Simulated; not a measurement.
# What a change does: single-point calculation on C2H3NSi

System: C2H3NSi.
Method of run A: RKS PBE-D4/def2-TZVPP.

The geometry comes from this level: PBE0-D4/def2-TZVP. Text and figures count atoms from 1; the logs count them from 0 in places.

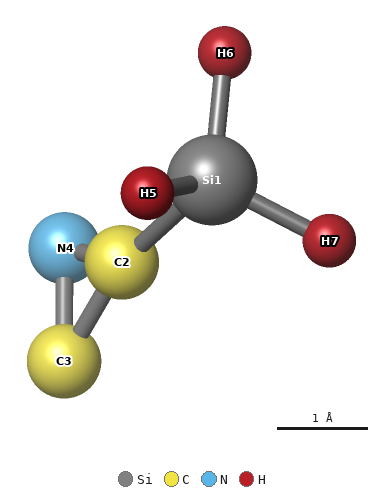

Fig. 1: The structure as given in the input (ball-and-stick view, seen at a tilt; atoms are numbered from 1 in the order of the input).

## Input file, run A
```yaml
crystal:
  periodic: [false, false, false]
  atoms:
    - {symbol: Si, position_ang: [0.875303, 0.272289, 0.215655]}
    - {symbol: C, position_ang: [-0.845488, -0.269738, -0.256243]}
    - {symbol: C, position_ang: [-1.887548, -0.679690, -1.115710]}
    - {symbol: N, position_ang: [-2.022892, -0.523827, 0.244649]}
    - {symbol: H, position_ang: [1.778763, -0.818995, -0.215941]}
    - {symbol: H, position_ang: [0.967222, 0.505283, 1.675221]}
    - {symbol: H, position_ang: [1.134640, 1.514669, -0.547651]}
basis:
  gaussian: {orbitals: def2-TZVPP}
hamiltonian: {xc: pbe, dispersion: d4}
```

Launched with:
```bash
dft run in.yaml --threads 2 --pin off --events-out ev --progress --plain --max-ram 4352MiB
```

Hardware: 2 threads of Arm Neoverse V1, 95 GiB of memory available, shared host.

## Output (run A)
```
Functional definition: PBE
  parameter kappa = 0.804
  parameter beta = 0.06672455060314922
  exchange = pbe_x(kappa = kappa, mu = beta*pi^2/3)
  correlation = pbe_c(beta = beta)
980 factors; their error is unknown
mean field evaluation 1: about -11474.6165 eV, gradient 4.2e1 eV
mean field evaluation 2: about -11469.5496 eV, gradient 6.1e1 eV
mean field evaluation 4: about -11478.8773 eV, gradient 8.3e0 eV
mean field evaluation 8: about -11479.0259 eV, gradient 2.6e-1 eV
mean field evaluation 16: about -11478.9937 eV, gradient 8.2e-5 eV
mean field -11478.99374561 eV, -421.8452394097 hartree, gradient 8.2e-5 eV, S^2 0.000000; 0 other end points of the search recorded, 0 dependent functions left out
reference -11478.99378538 eV, -421.8452408711 hartree; 18, 18 occupied and 159, 159 virtual orbitals, 980 factors
Total energy: -11479.12781036 eV, -421.8501661983 hartree
```

For run B the input was changed thus:
```diff
-    - {symbol: Si, position_ang: [0.875303, 0.272289, 0.215655]}
-    - {symbol: C, position_ang: [-0.845488, -0.269738, -0.256243]}
-    - {symbol: C, position_ang: [-1.887548, -0.679690, -1.115710]}
-    - {symbol: N, position_ang: [-2.022892, -0.523827, 0.244649]}
-    - {symbol: H, position_ang: [1.778763, -0.818995, -0.215941]}
-    - {symbol: H, position_ang: [0.967222, 0.505283, 1.675221]}
-    - {symbol: H, position_ang: [1.134640, 1.514669, -0.547651]}
+    - {symbol: Si, position_ang: [-1.999065, -0.732190, -1.282382]}
+    - {symbol: C, position_ang: [-0.621425, -0.206070, -0.245369]}
+    - {symbol: C, position_ang: [0.724304, 0.226425, 0.183747]}
+    - {symbol: N, position_ang: [-1.686454, -0.404309, 0.451063]}
+    - {symbol: H, position_ang: [1.460669, -0.528780, -0.103039]}
+    - {symbol: H, position_ang: [0.765158, 0.391795, 1.263148]}
+    - {symbol: H, position_ang: [1.000133, 1.143950, -0.342345]}
```

What does this change do to the results?

With the same method and basis, run B lies 62.9 kcal/mol lower.

## Output (run B)
```
Functional definition: PBE
  parameter kappa = 0.804
  parameter beta = 0.06672455060314922
  exchange = pbe_x(kappa = kappa, mu = beta*pi^2/3)
  correlation = pbe_c(beta = beta)
980 factors; their error is unknown
mean field evaluation 1: about -11467.1291 eV, gradient 7.7e1 eV
mean field evaluation 2: about -11358.0318 eV, gradient 1.9e2 eV
mean field evaluation 4: about -11479.4237 eV, gradient 3.2e1 eV
mean field evaluation 8: about -11481.7393 eV, gradient 2.8e-1 eV
mean field evaluation 16: about -11481.7083 eV, gradient 1.3e-4 eV
mean field -11481.70827427 eV, -421.9449964982 hartree, gradient 6.8e-5 eV, S^2 0.000000; 0 other end points of the search recorded, 0 dependent functions left out
reference -11481.70831064 eV, -421.9449978347 hartree; 18, 18 occupied and 159, 159 virtual orbitals, 980 factors
Total energy: -11481.85327833 eV, -421.9503252989 hartree
```

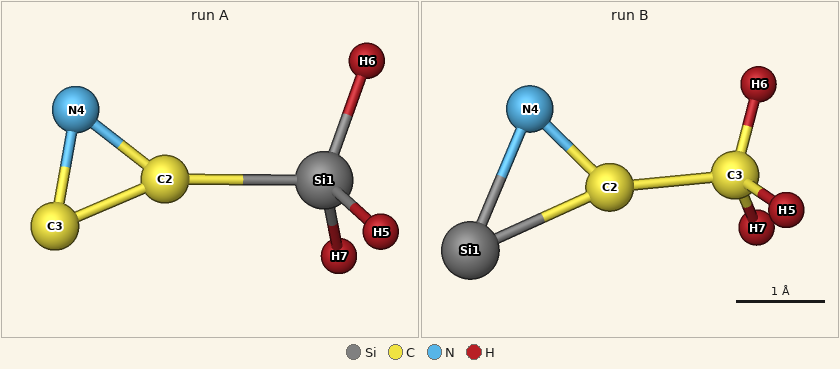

Fig. 2: The two input geometries at one scale (ball-and-stick view, seen at a tilt). The largest move after the best rigid fit is that of Si1, 3.33 Å. By element the largest moves are Si 3.33 Å, C 3.12 Å, H 0.46 Å, N 0.40 Å. Among the contacts that change: C3–H6 4.165 → 1.093 Å, C3–H5 3.778 → 1.093 Å, Si1–H6 1.481 → 3.922 Å, Si1–H5 1.481 → 3.661 Å.

## The two runs side by side

```tsv
quantity	run A	run B
outcome	converged	converged
total energy (hartree)	−421.850166	−421.950325
basis functions	177	177
wall time (shared host)	1.9 s	2 s
```
